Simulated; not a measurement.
# The perfect SiC wire along [111], 38 atoms a period, H-terminated

Wanted: the relaxed geometry and the bands of the SiC wire along [111], 38 atoms a period, H-terminated.

Program: an electronic-structure code. Level of theory: DFT PBE, plane waves, PAW; relaxation of a wire's period; PAW set soft_1, in the first sound run; inputs show where later runs differ. Results are calculated unless marked as measured.

### Step 1. Starting point

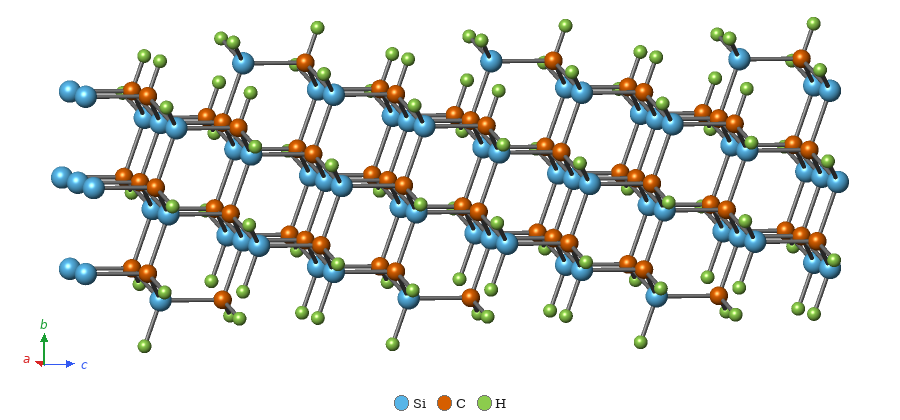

The starting structure, seen from the side, with the c axis across the page (silicon blue, carbon orange, hydrogen green). 1×1×3 cells are drawn. Some periodic images of atoms are drawn too.

The cell holds 68 atoms: 19 Si, 19 C and 30 H. Cell: a = 15.395 Å, b = 16.394 Å, c = 7.586 Å, α = 90.0°, β = 90.0°, γ = 90.0°. Vacuum lies along a and b. The structure's axis is c.

### Step 2. Relaxing the period

Band widths follow the bond lengths, so the wire is relaxed first. The atoms and the third cell vector are free; the box across stays fixed as vacuum. A Fermi-Dirac smearing is set since the result may be a metal. The pressure printed is a third of the stress's trace over the whole box, vacuum included; only the stress along the axis is relaxed.

The input, input.yaml:

```yaml
crystal:
  lattice:
    - [15.395, 0.0, 0.0]
    - [0.0, 16.394, 0.0]
    - [0.0, 0.0, 7.5863825372]
  atoms:
    - { symbol: Si, position: [0.399403301, 0.346467796, 0.0] }
    - { symbol: Si, position: [0.499992054, 0.510075901, 0.0] }
    - { symbol: Si, position: [0.600580807, 0.346467796, 0.0] }
    - { symbol: Si, position: [0.70116956, 0.510075901, 0.0] }
    - { symbol: C, position: [0.298814548, 0.510075901, 0.25] }
    - { symbol: C, position: [0.399403301, 0.346467796, 0.25] }
    - { symbol: C, position: [0.399403301, 0.673684005, 0.25] }
    - { symbol: C, position: [0.499992054, 0.510075901, 0.25] }
    - { symbol: C, position: [0.600580807, 0.346467796, 0.25] }
    - { symbol: C, position: [0.600580807, 0.673684005, 0.25] }
    - { symbol: C, position: [0.70116956, 0.510075901, 0.25] }
    - { symbol: H, position: [0.220850926, 0.661417377, 0.26874392] }
    - { symbol: H, position: [0.499992054, 0.207392949, 0.26874392] }
    - { symbol: H, position: [0.779133183, 0.661417377, 0.26874392] }
    - { symbol: H, position: [0.239413693, 0.477870639, 0.299210982] }
    - { symbol: H, position: [0.340002446, 0.314262534, 0.299210982] }
    - { symbol: H, position: [0.399403301, 0.738094529, 0.299210982] }
    - { symbol: H, position: [0.600580807, 0.738094529, 0.299210982] }
    - { symbol: H, position: [0.659981663, 0.314262534, 0.299210982] }
    - { symbol: H, position: [0.760570416, 0.477870639, 0.299210982] }
    - { symbol: Si, position: [0.298814548, 0.61914797, 0.333333333] }
    - { symbol: Si, position: [0.399403301, 0.455539866, 0.333333333] }
    - { symbol: Si, position: [0.499992054, 0.61914797, 0.333333333] }
    - { symbol: Si, position: [0.499992054, 0.291931761, 0.333333333] }
    - { symbol: Si, position: [0.600580807, 0.455539866, 0.333333333] }
    - { symbol: Si, position: [0.70116956, 0.61914797, 0.333333333] }
    - { symbol: C, position: [0.298814548, 0.61914797, 0.583333333] }
    - { symbol: C, position: [0.399403301, 0.455539866, 0.583333333] }
    - { symbol: C, position: [0.499992054, 0.61914797, 0.583333333] }
    - { symbol: C, position: [0.499992054, 0.291931761, 0.583333333] }
    - { symbol: C, position: [0.600580807, 0.455539866, 0.583333333] }
    - { symbol: C, position: [0.70116956, 0.61914797, 0.583333333] }
    - { symbol: H, position: [0.220850926, 0.443273237, 0.602077253] }
    - { symbol: H, position: [0.298814548, 0.316465018, 0.602077253] }
    - { symbol: H, position: [0.422028431, 0.770489446, 0.602077253] }
    - { symbol: H, position: [0.577955677, 0.770489446, 0.602077253] }
    - { symbol: H, position: [0.70116956, 0.316465018, 0.602077253] }
    - { symbol: H, position: [0.779133183, 0.443273237, 0.602077253] }
    - { symbol: H, position: [0.239413693, 0.586942709, 0.632544315] }
    - { symbol: H, position: [0.298814548, 0.683558494, 0.632544315] }
    - { symbol: H, position: [0.440591199, 0.259726499, 0.632544315] }
    - { symbol: H, position: [0.55939291, 0.259726499, 0.632544315] }
    - { symbol: H, position: [0.70116956, 0.683558494, 0.632544315] }
    - { symbol: H, position: [0.760570416, 0.586942709, 0.632544315] }
    - { symbol: Si, position: [0.298814548, 0.401003831, 0.666666667] }
    - { symbol: Si, position: [0.399403301, 0.564611936, 0.666666667] }
    - { symbol: Si, position: [0.499992054, 0.401003831, 0.666666667] }
    - { symbol: Si, position: [0.499992054, 0.72822004, 0.666666667] }
    - { symbol: Si, position: [0.600580807, 0.564611936, 0.666666667] }
    - { symbol: Si, position: [0.70116956, 0.401003831, 0.666666667] }
    - { symbol: C, position: [0.298814548, 0.401003831, 0.916666667] }
    - { symbol: C, position: [0.399403301, 0.564611936, 0.916666667] }
    - { symbol: C, position: [0.499992054, 0.401003831, 0.916666667] }
    - { symbol: C, position: [0.499992054, 0.72822004, 0.916666667] }
    - { symbol: C, position: [0.600580807, 0.564611936, 0.916666667] }
    - { symbol: C, position: [0.70116956, 0.401003831, 0.916666667] }
    - { symbol: H, position: [0.220850926, 0.552345307, 0.935410586] }
    - { symbol: H, position: [0.321439679, 0.715953412, 0.935410586] }
    - { symbol: H, position: [0.399403301, 0.261928984, 0.935410586] }
    - { symbol: H, position: [0.600580807, 0.261928984, 0.935410586] }
    - { symbol: H, position: [0.67854443, 0.715953412, 0.935410586] }
    - { symbol: H, position: [0.779133183, 0.552345307, 0.935410586] }
    - { symbol: H, position: [0.239413693, 0.368798569, 0.965877649] }
    - { symbol: H, position: [0.499992054, 0.792630564, 0.965877649] }
    - { symbol: H, position: [0.760570416, 0.368798569, 0.965877649] }
    - { symbol: Si, position: [0.298814548, 0.510075901, 0.0] }
    - { symbol: Si, position: [0.399403301, 0.673684005, 0.0] }
    - { symbol: Si, position: [0.600580807, 0.673684005, 0.0] }
kpoints:
  mp_grid: { grid: [1, 1, 11] }
scf:
  occupations: { method: fermi_dirac, width: 0.05 }
hamiltonian:
  xc: pbe
  pseudopotentials: { kind: paw, paw: { folder: soft_1 } }
relax:
  cell: { fix: [a, b, alpha, beta, gamma] }
  max_steps: 45
  f_tol: 0.03
```

Launch:

```console
dft run input.yaml --threads 16 --pin off --max-ram 61440MiB --backend cuda --events-out ev --progress --plain --runs-dir out --max-vram 78GiB
```

Numbers of over 12 decimals in the logs are rounded to 6 here.

What it wrote:

```text
Engine: dft, aarch64-unknown-linux-gnu
Pseudopotentials: kind: paw
Pseudopotential: Si, paw, valence charge 4, recommended cutoff 420 eV (normal), soft_1/Si.paw
Pseudopotential: C, paw, valence charge 4, recommended cutoff 420 eV (normal), soft_1/C.paw
Pseudopotential: H, paw, valence charge 1, recommended cutoff 420 eV (normal), soft_1/H.paw
Functional definition: PBE
  parameter kappa = 0.804
  parameter beta = 0.066725
  exchange = pbe_x(kappa = kappa, mu = beta*pi^2/3)
  correlation = pbe_c(beta = beta)
[...]
Crystal: 68 atoms, lattice volume = 1914.694 Å³
Basis set: ecut = 420 eV, 37469 PW (Γ), exchange–correlation on 216×240×108 points (8 copies of the dense FFT grid, shifted against one another)
Bands: 159, of which v1, the nominal top of the filled ones, is band 91 counted from 1 (90 counted from 0)
Symmetry: 2 space group operations
Space group: Pm (ITA 6), of the structure as read, at distance tolerance 1.2e-4 Å
k-points: 6 of 11 (time reversal used)
Non-local potential: Si, projectors of the file, l = 0: 2, l = 1: 2, l = 2: 1
Non-local potential: C, projectors of the file, l = 0: 2, l = 1: 2, l = 2: 1
Non-local potential: H, projectors of the file, l = 0: 2, l = 1: 1
PAW form: soft (Blöchl's): semilocal exchange-correlation on the pseudo side does not see the compensation charge
PAW one-centre angular grid: Si, 110 points (default); XC on 64 Gauss nodes
PAW one-centre angular grid: C, 110 points (default); XC on 64 Gauss nodes
PAW one-centre angular grid: H, 110 points (default); XC on 64 Gauss nodes
Initial density: superposition of atomic densities (neutral atoms: chi_scale 0, normalization atom)
Initial wavefunctions: pseudopotential atomic-orbital guess
[...]
Functional: x = pbe(κ = 0.804, μ = 0.219515), c = pbe(β = 0.066725)
SCF iter   1: F=—  HF=-17378.070821 eV  |F-HF|=—  |Δ(HF+E_count)|=         —  Δρ=7.69e-2  dr2=1.42e2  ethr=3.10e-3  ⟨swp⟩=8.5  Hψ=5963  notcnv=0  defer=139
preconditioner: auto → Resta (q_TF=auto, 1.843 Å⁻¹)  ε∞=1.7  [insulator: Δε(μ)=5.063 eV  Ē_g=13.322 eV  σ=0.050 eV  W_gap=1.00  n_scr=196 (ndim 8)  ℏωp=11.4 eV  f_vac=0.564  D(μ)=0.00/eV (n_scr^D=0)  ε∞_Penn≈1.7  vacuum switching on, ρ_ref=1.3e-2 e/Å³]
SCF iter   2: F=—  HF=-17336.032449 eV  |F-HF|=—  |Δ(HF+E_count)|=    4.20e1  Δρ=2.84e-2  dr2=1.03e1  ethr=3.10e-3  ⟨swp⟩=4.3  Hψ=2327  notcnv=0  defer=365
[...]
SCF iter  10: F=-17333.274064 eV  HF=-17333.274064 eV  |F-HF|=1.26e-8  |Δ(HF+E_count)|=   3.46e-7  Δρ=1.63e-6  dr2=5.51e-8  ethr=5.49e-11  ⟨swp⟩=3.8  Hψ=3171  notcnv=0
SCF 1 converged in 10 iterations: F = -17333.274064 eV  dr2 = 5.51e-8
  greatest PAW one-centre occupation: 0.646 electrons in one spin orbital (limit 2), on the C atom at site 29 (counted from 0), in its partial waves of l = 0
relax step   1: F+E_penalty+E_count = -17333.27406372 eV  Δ(F+E_penalty+E_count) = +0.000e0 eV  max|allowed force component| = 6.876e-1 eV/Å  Δτ_max = 0.0000 Å  P = +0.068 GPa  Ω = 1914.694 Å³  fix = [a, b, alpha, beta, gamma]  reactions: a -0.107, b -0.102 GPa; alpha -0.002 GPa/rad  (10 SCF iters, dr2 threshold 1.00e-7 eV, accepted)
[...]
Crystal: 68 atoms, lattice volume = 1940.390 Å³
Basis set: ecut = 420 eV, 37985 PW (Γ), exchange–correlation on 216×240×108 points (8 copies of the dense FFT grid, shifted against one another)
[...]
iter 1 solved again at ethr=1.88e-4 eV; its pass at ethr=3.10e-3 eV (dr2=3.43e-1 eV) is discarded
SCF iter   1: F=—  HF=-17333.728217 eV  |F-HF|=—  |Δ(HF+E_count)|=         —  Δρ=4.85e-3  dr2=3.68e-1  ethr=1.88e-4  ⟨swp⟩=6.5  Hψ=5380  notcnv=0
preconditioner: auto → Resta (q_TF=auto, 1.839 Å⁻¹)  ε∞=2.0  [insulator: Δε(μ)=3.261 eV  Ē_g=11.603 eV  σ=0.050 eV  W_gap=1.00  n_scr=200 (ndim 8)  ℏωp=11.4 eV  f_vac=0.615  D(μ)=0.00/eV (n_scr^D=0)  ε∞_Penn≈2.0  vacuum switching on, ρ_ref=9.8e-3 e/Å³]
SCF iter   2: F=—  HF=-17333.649813 eV  |F-HF|=—  |Δ(HF+E_count)|=   7.84e-2  Δρ=2.03e-3  dr2=4.84e-2  ethr=1.88e-4  ⟨swp⟩=3.3  Hψ=2089  notcnv=0
[...]
SCF iter   6: F=-17333.646378 eV  HF=-17333.646379 eV  |F-HF|=1.35e-6  |Δ(HF+E_count)|=   4.71e-6  Δρ=1.49e-5  dr2=5.53e-6  ethr=3.74e-9  ⟨swp⟩=5.0  Hψ=3096  notcnv=0
SCF 2 converged in 6 iterations: F = -17333.646378 eV  dr2 = 5.53e-6
[...]
relax step   2: F+E_penalty+E_count = -17333.64637810 eV  Δ(F+E_penalty+E_count) = -3.723e-1 eV  max|allowed force component| = 4.363e-1 eV/Å  Δτ_max = 0.0649 Å  P = -0.044 GPa  Ω = 1940.390 Å³  energy of the carried Pulay correction = -8.761e-3 eV  fix = [a, b, alpha, beta, gamma]  reactions: a +0.116, b +0.124 GPa; alpha -0.004 GPa/rad  (6 SCF iters, dr2 threshold 6.80e-6 eV, accepted)
[...]
relax step   3: F+E_penalty+E_count = -17333.69856452 eV  Δ(F+E_penalty+E_count) = -5.219e-2 eV  max|allowed force component| = 7.745e-2 eV/Å  Δτ_max = 0.0214 Å  P = -0.042 GPa  Ω = 1936.231 Å³  energy of the carried Pulay correction = -7.351e-3 eV  fix = [a, b, alpha, beta, gamma]  reactions: a -0.028, b -0.030 GPa; alpha -0.001 GPa/rad  (5 SCF iters, dr2 threshold 6.80e-6 eV, accepted)
[...]
relax step   4: F+E_penalty+E_count = -17333.70130792 eV  Δ(F+E_penalty+E_count) = -2.743e-3 eV  max|allowed force component| = 1.835e-2 eV/Å  Δτ_max = 0.0050 Å  P = -0.005 GPa  Ω = 1935.696 Å³  energy of the carried Pulay correction = -7.169e-3 eV  fix = [a, b, alpha, beta, gamma]  reactions: a -0.006, b -0.009 GPa; alpha -0.000 GPa/rad  (5 SCF iters, dr2 threshold 3.75e-7 eV, accepted)
[...]
relax step   5: F+E_penalty+E_count = -17333.70954390 eV  Δ(F+E_penalty+E_count) = -8.236e-3 eV  max|allowed force component| = 1.855e-2 eV/Å  Δτ_max = 0.0000 Å  P = +0.001 GPa  Ω = 1935.696 Å³  fix = [a, b, alpha, beta, gamma]  reactions: a -0.004, b -0.007 GPa; alpha -0.000 GPa/rad  stress off target by 1.33e-2 GPa on what of the cell is left free  SCF on the basis re-selected at this cell (its energy is not comparable with the rows above)  (6 SCF iters)
[...]
- { symbol: C, position: [0.699263, 0.511437, 0.248297] }
    - { symbol: H, position: [0.218737, 0.662544, 0.268801] }
    - { symbol: H, position: [0.500000, 0.205102, 0.268879] }
    - { symbol: H, position: [0.781263, 0.662544, 0.268801] }
    - { symbol: H, position: [0.241656, 0.479766, 0.294002] }
    - { symbol: H, position: [0.342868, 0.315140, 0.294017] }
    - { symbol: H, position: [0.398787, 0.735333, 0.293975] }
    - { symbol: H, position: [0.601213, 0.735333, 0.293975] }
    - { symbol: H, position: [0.657132, 0.315140, 0.294017] }
    - { symbol: H, position: [0.758344, 0.479766, 0.294002] }
    - { symbol: Si, position: [0.298428, 0.619375, 0.334075] }
    - { symbol: Si, position: [0.399236, 0.455460, 0.335191] }
    - { symbol: Si, position: [0.500000, 0.619357, 0.335194] }
    - { symbol: Si, position: [0.500000, 0.291534, 0.334101] }
    - { symbol: Si, position: [0.600764, 0.455460, 0.335191] }
    - { symbol: Si, position: [0.701572, 0.619375, 0.334075] }
    - { symbol: C, position: [0.299685, 0.618673, 0.579322] }
    - { symbol: C, position: [0.399047, 0.455340, 0.584055] }
    - { symbol: C, position: [0.500000, 0.619537, 0.584055] }
    - { symbol: C, position: [0.500000, 0.292871, 0.579341] }
    - { symbol: C, position: [0.600953, 0.455340, 0.584055] }
    - { symbol: C, position: [0.700315, 0.618673, 0.579322] }
    - { symbol: H, position: [0.217986, 0.441257, 0.605674] }
    - { symbol: H, position: [0.295570, 0.315117, 0.605699] }
    - { symbol: H, position: [0.422418, 0.773783, 0.605638] }
    - { symbol: H, position: [0.577582, 0.773783, 0.605638] }
    - { symbol: H, position: [0.704430, 0.315117, 0.605699] }
    - { symbol: H, position: [0.782014, 0.441257, 0.605674] }
    - { symbol: H, position: [0.240375, 0.588676, 0.627294] }
    - { symbol: H, position: [0.297706, 0.681906, 0.627292] }
    - { symbol: H, position: [0.442669, 0.259660, 0.627333] }
    - { symbol: H, position: [0.557331, 0.259660, 0.627333] }
    - { symbol: H, position: [0.702294, 0.681906, 0.627292] }
    - { symbol: H, position: [0.759625, 0.588676, 0.627294] }
    - { symbol: Si, position: [0.299463, 0.401347, 0.670938] }
    - { symbol: Si, position: [0.398809, 0.564955, 0.668130] }
    - { symbol: Si, position: [0.500000, 0.400367, 0.668134] }
    - { symbol: Si, position: [0.500000, 0.727558, 0.670921] }
    - { symbol: Si, position: [0.601191, 0.564955, 0.668130] }
    - { symbol: Si, position: [0.700537, 0.401347, 0.670938] }
    - { symbol: C, position: [0.300628, 0.401977, 0.915965] }
    - { symbol: C, position: [0.399111, 0.564774, 0.916692] }
    - { symbol: C, position: [0.500000, 0.400671, 0.916694] }
    - { symbol: C, position: [0.500000, 0.726268, 0.915950] }
    - { symbol: C, position: [0.600889, 0.564774, 0.916692] }
    - { symbol: C, position: [0.699372, 0.401977, 0.915965] }
    - { symbol: H, position: [0.218843, 0.552238, 0.940168] }
    - { symbol: H, position: [0.320504, 0.717601, 0.940165] }
    - { symbol: H, position: [0.398334, 0.260334, 0.940214] }
    - { symbol: H, position: [0.601666, 0.260334, 0.940214] }
    - { symbol: H, position: [0.679496, 0.717601, 0.940165] }
    - { symbol: H, position: [0.781157, 0.552238, 0.940168] }
    - { symbol: H, position: [0.241903, 0.370138, 0.962787] }
    - { symbol: H, position: [0.500000, 0.789951, 0.962740] }
    - { symbol: H, position: [0.758097, 0.370138, 0.962787] }
    - { symbol: Si, position: [0.299591, 0.509900, 0.00268438] }
    - { symbol: Si, position: [0.399971, 0.673176, 0.0026773] }
    - { symbol: Si, position: [0.600029, 0.673176, 0.0026773] }
```

The job ended after 6.9 s (1 × NVIDIA GB200 with 16 threads of Arm Neoverse V2, shared host; peak memory 1.4 GiB).

The steps of the relaxation:

| step | energy less that of the first step (eV) | largest force component (eV/Å) | pressure (GPa) | volume (Å³) |
| --- | --- | --- | --- | --- |
| 1 | 0.0000 | 0.6876 | 0.07 | 1914.69 |
| 2 | -0.3723 | 0.4363 | -0.04 | 1940.39 |
| 3 | -0.4245 | 0.0775 | -0.04 | 1936.23 |
| 4 | -0.4272 | 0.0183 | 0.00 | 1935.70 |
| 5 | -0.4355 | 0.0185 | 0.00 | 1935.70 |

The run keeps the 2 symmetry operations that it works with, so distortions that break them were not tested.

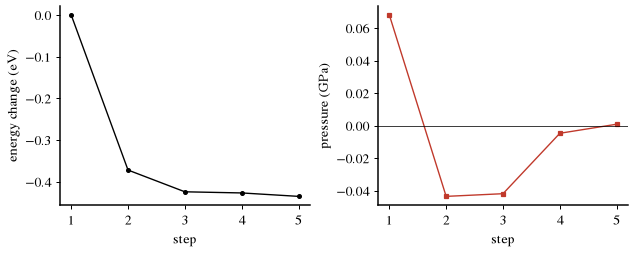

Energy and pressure along the relaxation.

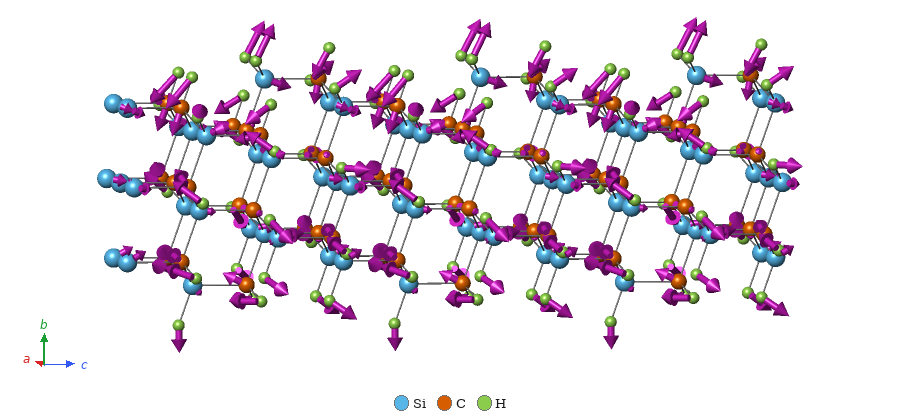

Displacements in the relaxation, exaggerated, measured against the changing cell; the longest in the cell stands for 0.06 Å. 1×1×3 cells are drawn. Some periodic images of atoms are drawn too.

| cell as run | before | after | change |
| --- | --- | --- | --- |
| c (Å) | 7.586 | 7.670 | +1.1 % |

The atoms that moved most (Å, along periodic axes as changes of fractional coordinates times the final cell, across vacuum about the mean position):

| atom | dx | dy | dz | length |
| --- | --- | --- | --- | --- |
| H33 | -0.044 | -0.033 | 0.028 | 0.062 |
| H38 | 0.044 | -0.033 | 0.028 | 0.062 |
| H37 | 0.050 | -0.022 | 0.028 | 0.061 |
| H34 | -0.050 | -0.022 | 0.028 | 0.061 |
| H18 | 0.010 | -0.045 | -0.040 | 0.061 |
| H17 | -0.010 | -0.045 | -0.040 | 0.061 |
| H20 | -0.034 | 0.031 | -0.040 | 0.061 |
| H15 | 0.034 | 0.031 | -0.040 | 0.061 |

Numbers from this step:

- cell length along the wire: 7.670 Å

The cell's length comes to 7.670 Å with spin left out.

(Part 1 of 3 ends here.)

[Logs are printed without paths, hosts, clocks, repeated set-up lines and the standing remarks that a program may print on its own settings, such as how far it seeks lower states.]

[Hosts, paths, dates, database ids (printed as entryN), source tags and the programs' standing remarks are cut or masked in the printed files.]
